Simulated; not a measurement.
**Single-point calculation of GeSiH5Cl (charge +1)**

System: GeSiH5Cl, charge +1, multiplicity 2.
Method: HF/STO-3G, UHF.

The geometry was optimised with HF/STO-3G.

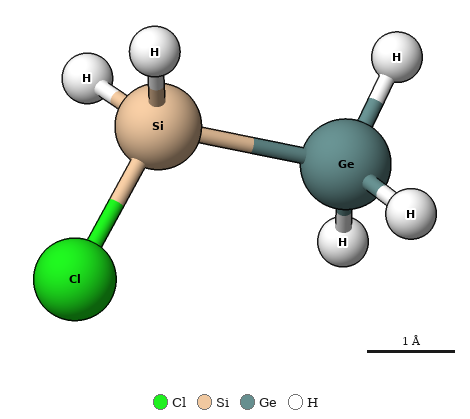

Fig. 1: The structure (ball-and-stick view, seen at a tilt). Sticks mark near contacts.

### The input
```yaml
crystal:
  periodic: [false, false, false]
  atoms:
    - symbol: Cl
      position_ang: [-2.294871, 1.232189, -0.336754]
    - symbol: Si
      position_ang: [-0.375871, 0.568346, -0.871369]
    - symbol: Ge
      position_ang: [0.583887, -0.664555, 0.845403]
    - symbol: H
      position_ang: [-0.550134, -0.191506, -2.064241]
    - symbol: H
      position_ang: [0.364598, 1.744765, -1.185111]
    - symbol: H
      position_ang: [0.707528, 0.146869, 2.012035]
    - symbol: H
      position_ang: [1.878584, -1.085778, 0.416245]
    - symbol: H
      position_ang: [-0.221421, -1.807530, 1.127894]
basis:
  gaussian:
    orbitals: STO-3G
total_charge: 1
magnetization:
  spin_polarized: true
  initial_magnetization: 1
hamiltonian:
  xc: hf
```

Hardware: 1 thread of Arm Neoverse V2, 24 GiB of memory available, shared host.

Launch command:
```bash
dft run molecule.yaml --threads 1 --pin off --max-ram 3480MiB --events-out events.jsonl --progress --plain --runs-dir runs
```

### What the program printed
```
Functional definition: HF
  name "HF"
  exchange = exact_x
  correlation = 0
440 factors; integrals over basis functions are off by at most 3.7e-5 eV
mean field evaluation 1: about -76042.9378 eV, gradient 1.4e1 eV
mean field evaluation 2: about -76042.9526 eV, gradient 1.4e1 eV
mean field evaluation 4: about -76045.3910 eV, gradient 1.2e0 eV
mean field evaluation 8: about -76045.6300 eV, gradient 6.7e-1 eV
mean field evaluation 16: about -76045.7589 eV, gradient 1.6e-5 eV
mean field evaluation 32: about -76045.5202 eV, gradient 4.3e-2 eV
mean field evaluation 64: about -76045.6193 eV, gradient 7.0e-1 eV
mean field evaluation 96: about -76045.4364 eV, gradient 1.4e0 eV
mean field evaluation 128: about -76045.7420 eV, gradient 2.0e-1 eV
mean field -76045.75886320 eV, -2794.6300925557 hartree, gradient 4.2e-6 eV, S^2 0.753863; 2 other end points of the search recorded, 0 dependent functions left out
reference -76045.75886320 eV, -2794.6300925557 hartree; 34, 33 occupied and 7, 8 virtual orbitals, 440 factors
Total energy: -76045.75886320 eV, -2794.6300925557 hartree
```

### Key numbers

- outcome: converged
- total energy: −2794.630093 hartree
- basis functions: 41
- ⟨S²⟩: 0.754
- SCF solution under orbital rotations: stable
- wall time: 1.6 s
- peak memory: 0.092 GiB
